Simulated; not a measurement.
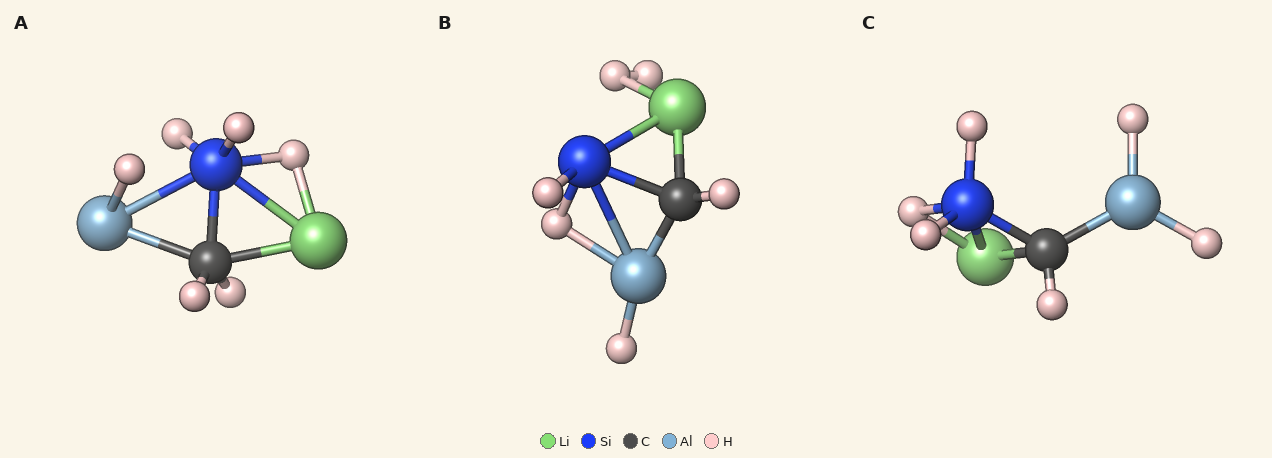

3 stationary structures of one formula. Geometries: PBE-D4/def2-SVP. Electronic energies: PBE-D4/def2-SVP, without zero-point energy. No frequency run is at hand to confirm each as a minimum. Each is one conformer, not always the lowest.

Which is lowest in energy, and by how much?

C is lowest; A lies 0.787 eV above it, B lies 2.008 eV above it.

Time and hardware: 3 timed runs behind this (inputs of 10 atoms) took 31 to 70 s of wall time each, on 2 threads of Arm Neoverse V2. The hosts were shared, so the times are rough. The program was a development build.
